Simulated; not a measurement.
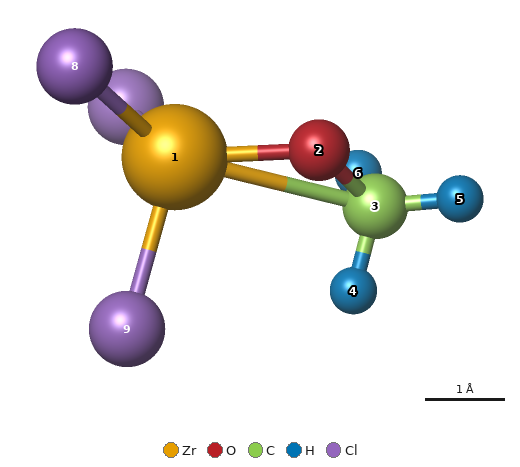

The input geometry (ball-and-stick view, seen at a tilt; atoms are numbered from 1 in the order of the input). Sticks mark near contacts.

**Geometry relaxation of CH3Cl3OZr**

- system: CH3Cl3OZr (Zr(OMe)Cl3)
- method: wB97X/STO-3G, RKS, sfX2C

The geometry comes from this level: GFN2-xTB. Figures and captions count atoms from 1; the log counts them from 0 in places.

**Input**
```yaml
crystal:
  periodic: [false, false, false]
  atoms:
    - symbol: Zr
      position_ang: [-0.412920, 0.650230, -1.042800]
    - symbol: O
      position_ang: [-0.357160, 0.584370, 0.791810]
    - symbol: C
      position_ang: [0.326000, -0.506870, 1.366090]
    - symbol: H
      position_ang: [-0.120540, -1.458420, 1.017780]
    - symbol: H
      position_ang: [0.237270, -0.451060, 2.458270]
    - symbol: H
      position_ang: [1.396720, -0.467820, 1.090840]
    - symbol: Cl
      position_ang: [1.720820, 0.532530, -1.799010]
    - symbol: Cl
      position_ang: [-1.428570, 2.387140, -2.095280]
    - symbol: Cl
      position_ang: [-1.361630, -1.270110, -1.787690]
basis:
  gaussian:
    orbitals: STO-3G
    fitting: {mean_field: def2-universal-jfit.json}
hamiltonian:
  xc: {name: wB97X}
  pseudopotentials: {relativity: scalar}
relax: {}
output: {orbitals: {seedname: orbitals}}
```

Command:
```bash
dft run in.yaml --threads 1 --pin off --max-ram 3480MiB --events-out events.jsonl --progress --plain --runs-dir runs
```

**What the program printed**
```
The last accepted step is kept in runs//last_step.txt (removed where the run ends without a failure and the disk answers)
Functional definition: wB97X
  name "wB97X"
  parameter omega = 0.3/bohr
  parameter cx = 0.157706
  parameter cx1 = 0.726479
  parameter cx2 = 1.04760
  parameter cx3 = -5.70635
  parameter cx4 = 13.2794
  parameter css1 = -4.33879
  parameter css2 = 18.2308
  parameter css3 = -31.7430
  parameter css4 = 17.2901
  parameter cos1 = 2.37031
  parameter cos2 = -11.3995
  parameter cos3 = 6.58405
  parameter cos4 = -3.78132
  exchange = spin_sum(e_x_unif_sr(omega)*poly(b97_u_x, 1 - cx, cx1, cx2, cx3, cx4)) + cx*exact_x_sr(omega)
      + exact_x_lr(omega)
  correlation = spin_sum(e_c_pw_same_spin*poly(b97_u_same, 1, css1, css2, css3, css4))
      + integral(e_c_pw_opposite_spin*poly(b97_u_opposite, 1, cos1, cos2, cos3, cos4))
373 factors; integrals over basis functions are off by at most 5.1e2 eV
373 factors; integrals over basis functions are off by at most 3.6e-7 eV
mean field evaluation 1: about -140115.4924 eV, gradient 3.4e1 eV
mean field evaluation 2: about -140116.8476 eV, gradient 3.5e1 eV
mean field evaluation 4: about -140120.2185 eV, gradient 1.3e0 eV
mean field evaluation 8: about -140120.2331 eV, gradient 1.1e-2 eV
mean field -140120.23309975 eV, -5149.3235895106 hartree, gradient 9.9e-6 eV, S^2 0.000000; 0 other end points of the search recorded, 0 dependent functions left out
the calculation of the forces begins
reference -140120.23307984 eV, -5149.3235887789 hartree; 54, 54 occupied and 13, 13 virtual orbitals, 373 factors
relax step   1: F+E_penalty+E_count = -140120.23309975 eV  Δ(F+E_penalty+E_count) = +0.000e0 eV  max|allowed force component| = 3.374e0 eV/Å  Δτ_max = 0.0000 Å  (25 SCF iters, accepted)
these checks for a lower state are left out or cut short: starts, cluster_reference, orbital_swaps, neighbouring_geometries, increment
373 factors; integrals over basis functions are off by at most 5.1e2 eV
373 factors; integrals over basis functions are off by at most 3.7e-7 eV
mean field evaluation 16: about -140120.5800 eV, gradient 6.8e-1 eV
mean field -140120.58963370 eV, -5149.3366918916 hartree, gradient 1.5e-5 eV, S^2 0.000000; 0 other end points of the search recorded, 0 dependent functions left out
[... from here on the field's lines of each further geometry are left out, up to the last ...]
relax step   2: F+E_penalty+E_count = -140120.58963370 eV  Δ(F+E_penalty+E_count) = -3.565e-1 eV  max|allowed force component| = 1.026e0 eV/Å  Δτ_max = 0.1945 Å  (35 SCF iters, accepted)
relax step   3: F+E_penalty+E_count = -140120.69024253 eV  Δ(F+E_penalty+E_count) = -1.006e-1 eV  max|allowed force component| = 8.600e-1 eV/Å  Δτ_max = 0.1638 Å  (29 SCF iters, accepted)
relax step   4: F+E_penalty+E_count = -140120.79478161 eV  Δ(F+E_penalty+E_count) = -1.045e-1 eV  max|allowed force component| = 1.148e0 eV/Å  Δτ_max = 0.1922 Å  (34 SCF iters, accepted)
relax step   5: F+E_penalty+E_count = -140120.86969065 eV  Δ(F+E_penalty+E_count) = -7.491e-2 eV  max|allowed force component| = 1.165e0 eV/Å  Δτ_max = 0.1634 Å  (34 SCF iters, accepted)
relax step   6: F+E_penalty+E_count = -140121.00039183 eV  Δ(F+E_penalty+E_count) = -1.307e-1 eV  max|allowed force component| = 3.234e-1 eV/Å  Δτ_max = 0.2000 Å  (33 SCF iters, accepted)
relax step   7: F+E_penalty+E_count = -140121.03664493 eV  Δ(F+E_penalty+E_count) = -3.625e-2 eV  max|allowed force component| = 7.625e-2 eV/Å  Δτ_max = 0.1775 Å  (33 SCF iters, accepted)
relax step   8: F+E_penalty+E_count = -140121.03816955 eV  Δ(F+E_penalty+E_count) = -1.525e-3 eV  max|allowed force component| = 1.759e-2 eV/Å  Δτ_max = 0.0429 Å  (29 SCF iters, accepted)
relax step   9: F+E_penalty+E_count = -140121.03810902 eV  Δ(F+E_penalty+E_count) = +6.053e-5 eV  max|allowed force component| = 8.612e-2 eV/Å  Δτ_max = 0.0140 Å  (28 SCF iters, rejected (line search))
the calculation of the forces begins
reference -140121.03822062 eV, -5149.3531771568 hartree; 54, 54 occupied and 13, 13 virtual orbitals, 373 factors
relax step  10: F+E_penalty+E_count = -140121.03824189 eV  Δ(F+E_penalty+E_count) = -7.234e-5 eV  max|allowed force component| = 6.272e-3 eV/Å  Δτ_max = 0.0070 Å  (30 SCF iters, accepted)
373 factors; integrals over basis functions are off by at most 5.1e2 eV
373 factors; integrals over basis functions are off by at most 3.6e-7 eV
mean field evaluation 96: about -140121.0382 eV, gradient 3.0e-5 eV
```

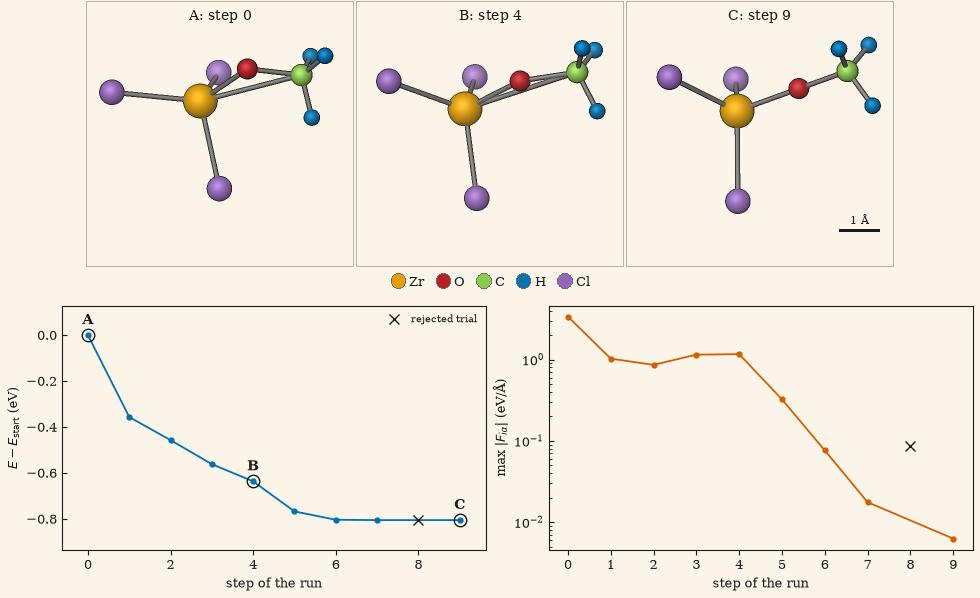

Frames of the relaxation (ball-and-stick view, seen at a tilt) above the curves, on which the letters mark them (the first geometry is step 0 here and step 1 in the log).

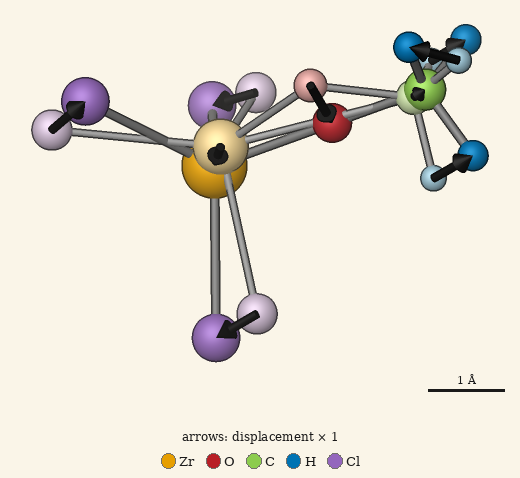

Start (faint) and end (solid) with the displacements as black arrows, at true length (ball-and-stick view, seen at a tilt). The two geometries are laid on each other by the best rigid fit. The atom that moves furthest after the best rigid fit is O2 (0.94 Å). By element the largest moves are O 0.94 Å, Cl 0.80 Å, H 0.74 Å, Zr 0.46 Å, C 0.23 Å. Among the contacts that change: Zr1–C3 2.773 → 3.263 Å, O2–C3 1.410 → 1.436 Å, Zr1–Cl7 2.267 → 2.281 Å, C3–H5 1.097 → 1.107 Å. Among the angles that change: Zr1–O2–C3 116.7° → 179.7°, C3–Zr1–Cl8 147.3° → 107.4°, Zr1–C3–O2 36.3° → 0.2°. The energy falls by 0.805 eV in 9 geometry steps. Largest force component: 3.4 eV/Å at the start, 0.0063 eV/Å at the end. The line search rejected the trial step at point 8 (counted from 0) and went back. (Atoms are counted from 1 in the order of the input.)

```
mean field -140121.03824189 eV, -5149.3531779384 hartree, gradient 1.7e-5 eV, S^2 0.000000; 1 other end points of the search recorded, 0 dependent functions left out
the calculation of the forces begins
reference -140121.03822062 eV, -5149.3531771568 hartree; 54, 54 occupied and 13, 13 virtual orbitals, 373 factors
Total energy: -140121.03822062 eV, -5149.3531771568 hartree
Relativity: scalar
Atom 0 at    -0.305284     0.475922    -1.447242 Å, force     0.000934    -0.002343     0.005878 eV/Å
Atom 1 at     0.051031    -0.079390     0.256807 Å, force    -0.000217     0.000308    -0.006272 eV/Å
Atom 2 at     0.334970    -0.522118     1.592583 Å, force     0.000175    -0.000034    -0.000292 eV/Å
Atom 3 at    -0.060131    -1.546075     1.738436 Å, force    -0.000225     0.000147     0.000745 eV/Å
Atom 4 at    -0.142458     0.160236     2.322171 Å, force    -0.001009     0.000933    -0.000907 eV/Å
Atom 5 at     1.429463    -0.526594     1.759726 Å, force    -0.000132     0.000884     0.000799 eV/Å
Atom 6 at     1.701249     0.755232    -2.494647 Å, force     0.000191     0.000246    -0.001154 eV/Å
Atom 7 at    -1.455679     2.439027    -1.290595 Å, force     0.000560    -0.000225     0.002059 eV/Å
Atom 8 at    -1.553170    -1.156250    -2.437229 Å, force    -0.000277     0.000083    -0.000855 eV/Å
Dipole moment:     0.175029    -0.272728     0.833293 e Å
```

**Trajectory as extended XYZ (Å, eV, eV/Å), 10 frames, from step=1 to step=10**
```
9
Properties=species:S:1:pos:R:3:forces:R:3 step=1 energy=-140120.23310
Zr   -0.4129    0.6502   -1.0428   -0.2239   0.2869  -3.3736
O    -0.3572    0.5844    0.7918   -0.8475   1.4184   0.8497
C     0.3260   -0.5069    1.3661    0.8269  -1.3372   1.0949
H    -0.1205   -1.4584    1.0178    0.1776  -0.1632   0.1666
H     0.2373   -0.4511    2.4583    0.0643  -0.1560   0.4956
H     1.3967   -0.4678    1.0908    0.0944  -0.2190   0.1396
Cl    1.7208    0.5325   -1.7990    0.2512   0.0309   0.1593
Cl   -1.4286    2.3871   -2.0953   -0.1969   0.3357   0.2993
Cl   -1.3616   -1.2701   -1.7877   -0.1461  -0.1965   0.1685
9
Properties=species:S:1:pos:R:3:forces:R:3 step=2 energy=-140120.58963
Zr   -0.4122    0.6451   -1.2372   -0.0710   0.1660   0.5764
O    -0.3282    0.5475    0.6628    0.2120  -0.3831  -1.0258
C     0.3351   -0.5202    1.4102    0.0463  -0.1232   0.2861
H    -0.0701   -1.5181    1.1347   -0.0634   0.2347  -0.0050
H     0.1909   -0.3837    2.5027   -0.0877   0.1564  -0.1671
H     1.4272   -0.5326    1.2069   -0.1600   0.1577  -0.0233
Cl    1.7879    0.5615   -1.8408   -0.2296   0.0167  -0.0155
Cl   -1.5076    2.5172   -2.0152    0.2543  -0.4391   0.3742
Cl   -1.4230   -1.3166   -1.8241    0.0990   0.2138  -0.0002
9
Properties=species:S:1:pos:R:3:forces:R:3 step=3 energy=-140120.69024
Zr   -0.3856    0.6068   -1.2978   -0.1586   0.2917   0.8600
O    -0.3017    0.4989    0.5875    0.3923  -0.6566  -0.7048
C     0.3316   -0.5171    1.4359   -0.2178   0.3136   0.1888
H    -0.0720   -1.5260    1.2078   -0.0309   0.1746  -0.0016
H     0.1374   -0.2919    2.5091   -0.0003   0.0263  -0.2891
H     1.4284   -0.5321    1.2692   -0.1193   0.0896  -0.0068
Cl    1.7945    0.5596   -1.9444    0.0197   0.0109  -0.0824
Cl   -1.5118    2.5236   -1.8516    0.1360  -0.2336   0.1171
Cl   -1.4207   -1.3220   -1.9158   -0.0211  -0.0165  -0.0811
9
Properties=species:S:1:pos:R:3:forces:R:3 step=4 energy=-140120.79478
Zr   -0.3623    0.5705   -1.3684   -0.2063   0.3917   0.4062
O    -0.2264    0.3788    0.4732    0.6927  -1.1481   0.4457
C     0.3360   -0.5249    1.5021   -0.7018   1.0068   0.0526
H    -0.0692   -1.5493    1.3627   -0.0005   0.1843   0.0075
H     0.0581   -0.1473    2.5285    0.1952  -0.2629  -0.7839
H     1.4399   -0.5536    1.4052   -0.0942   0.0607   0.0052
Cl    1.7827    0.5964   -2.1326    0.0065   0.0197  -0.0590
Cl   -1.5183    2.5266   -1.6737    0.1392  -0.2334  -0.0109
Cl   -1.4405   -1.2972   -2.0971   -0.0307  -0.0190  -0.0634
9
Properties=species:S:1:pos:R:3:forces:R:3 step=5 energy=-140120.86969
Zr   -0.3519    0.5560   -1.4076   -0.1263   0.2477   0.3926
O    -0.1525    0.2520    0.4014    0.6764  -1.0764   0.7769
C     0.3426   -0.5368    1.5568   -0.8285   1.1652  -0.2638
H    -0.0619   -1.5703    1.4908    0.0482   0.2258   0.0173
H     0.0017   -0.0524    2.5228    0.2914  -0.4168  -0.8948
H     1.4513   -0.5676    1.5236   -0.1371   0.0351   0.0123
Cl    1.7592    0.6503   -2.2684   -0.0786   0.0150  -0.0135
Cl   -1.5154    2.5242   -1.5983    0.1457  -0.2461   0.0068
Cl   -1.4730   -1.2555   -2.2211    0.0087   0.0505  -0.0337
9
Properties=species:S:1:pos:R:3:forces:R:3 step=6 energy=-140121.00039
Zr   -0.3354    0.5260   -1.4280   -0.0302   0.0591   0.1047
O    -0.0550    0.0932    0.3288    0.2063  -0.3234   0.2666
C     0.3376   -0.5270    1.5754   -0.1715   0.2330  -0.0015
H    -0.0569   -1.5628    1.6144    0.0069   0.0865  -0.0224
H    -0.0617    0.0469    2.4427    0.0531  -0.0758  -0.2790
H     1.4436   -0.5590    1.6422   -0.0596   0.0274  -0.0282
Cl    1.7305    0.6980   -2.3785   -0.0299   0.0199  -0.0195
Cl   -1.4952    2.4942   -1.4668    0.0330  -0.0551   0.0036
Cl   -1.5076   -1.2093   -2.3301   -0.0080   0.0285  -0.0243
9
Properties=species:S:1:pos:R:3:forces:R:3 step=7 energy=-140121.03664
Zr   -0.3120    0.4870   -1.4409    0.0013  -0.0023  -0.0007
O     0.0330   -0.0501    0.2720    0.0183  -0.0299   0.0399
C     0.3368   -0.5255    1.5942   -0.0100   0.0257  -0.0763
H    -0.0608   -1.5511    1.7199    0.0015   0.0029   0.0102
H    -0.1237    0.1403    2.3491   -0.0111   0.0110  -0.0064
H     1.4343   -0.5388    1.7405   -0.0034  -0.0019   0.0076
Cl    1.7034    0.7490   -2.4758   -0.0067   0.0011   0.0031
Cl   -1.4667    2.4521   -1.3375    0.0081  -0.0131   0.0195
Cl   -1.5443   -1.1628   -2.4215    0.0021   0.0064   0.0032
9
Properties=species:S:1:pos:R:3:forces:R:3 step=8 energy=-140121.03817
Zr   -0.3063    0.4776   -1.4466    0.0032  -0.0062   0.0166
O     0.0486   -0.0753    0.2589   -0.0014   0.0021  -0.0176
C     0.3352   -0.5225    1.5926    0.0005  -0.0003   0.0001
H    -0.0613   -1.5463    1.7362   -0.0009   0.0006   0.0013
H    -0.1388    0.1583    2.3258   -0.0018   0.0021  -0.0020
H     1.4302   -0.5297    1.7566   -0.0003   0.0017   0.0011
Cl    1.7018    0.7550   -2.4915    0.0001   0.0006  -0.0020
Cl   -1.4579    2.4406   -1.2971    0.0011  -0.0009   0.0041
Cl   -1.5515   -1.1576   -2.4349   -0.0004   0.0003  -0.0016
9
Properties=species:S:1:pos:R:3:forces:R:3 step=9 energy=-140121.03811 accepted=F
Zr   -0.3038    0.4727   -1.4467   -0.0394   0.0860  -0.0861
O     0.0530   -0.0828    0.2551    0.0195  -0.0316   0.0813
C     0.3348   -0.5218    1.5927   -0.0060   0.0072   0.0006
H    -0.0606   -1.5453    1.7405    0.0076  -0.0011   0.0011
H    -0.1450    0.1625    2.3190    0.0005  -0.0002  -0.0012
H     1.4290   -0.5239    1.7620   -0.0020  -0.0063   0.0014
Cl    1.7003    0.7559   -2.4983   -0.0009  -0.0032   0.0045
Cl   -1.4539    2.4378   -1.2839    0.0243  -0.0428  -0.0018
Cl   -1.5538   -1.1552   -2.4404   -0.0035  -0.0080   0.0002
9
Properties=species:S:1:pos:R:3:forces:R:3 step=10 energy=-140121.03824
Zr   -0.3053    0.4759   -1.4472    0.0009  -0.0023   0.0059
O     0.0510   -0.0794    0.2568   -0.0002   0.0003  -0.0063
C     0.3350   -0.5221    1.5926    0.0002   0.0000  -0.0003
H    -0.0601   -1.5461    1.7384   -0.0002   0.0001   0.0007
H    -0.1425    0.1602    2.3222   -0.0010   0.0009  -0.0009
H     1.4295   -0.5266    1.7597   -0.0001   0.0009   0.0008
Cl    1.7012    0.7552   -2.4946    0.0002   0.0002  -0.0012
Cl   -1.4557    2.4390   -1.2906    0.0006  -0.0002   0.0021
Cl   -1.5532   -1.1562   -2.4372   -0.0003   0.0001  -0.0009
```

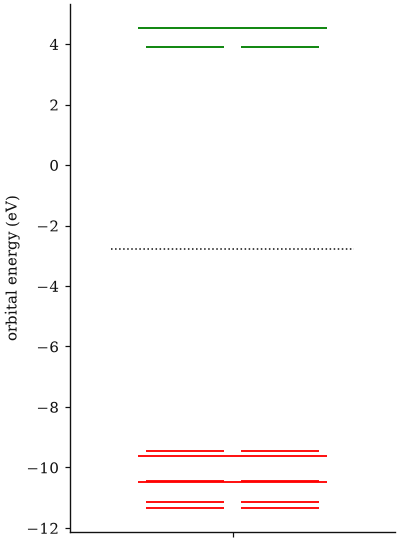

Orbital energies near the frontier; the dotted line parts filled from empty levels, and levels within 0.02 eV of each other stand side by side. Highest filled −9.45 eV, lowest empty 3.90 eV, 13.35 eV apart.

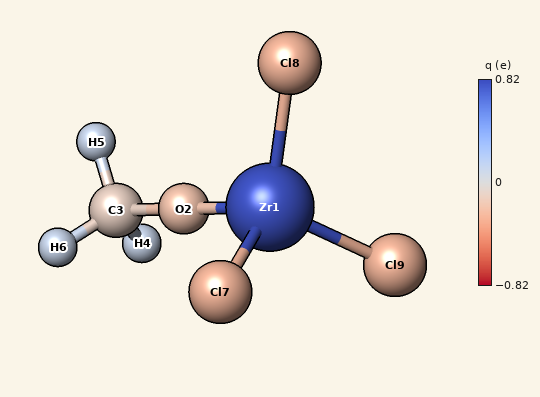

Mulliken charges, as the colour of each atom (ball-and-stick view, seen at a tilt; atoms are numbered from 1 in the order of the input). By element: Zr +0.78, O −0.19, C −0.10, H +0.11 and Cl −0.27 e.

**Key numbers**

- outcome: converged
- total energy: −5149.353177 hartree
- basis functions: 67
- largest force: 0.006 eV/Å
- SCF solution under orbital rotations: stable
- HOMO: −9.45 eV
- LUMO: 3.90 eV
- dipole moment: 4.29 D
- hardware: 1 thread of Intel Xeon @ 2.70GHz, 189 GiB of memory available, shared host
- wall time: 2.6 min
- peak memory: 0.35 GiB

**Notes**

Notes on the run: basis not made for relativity.
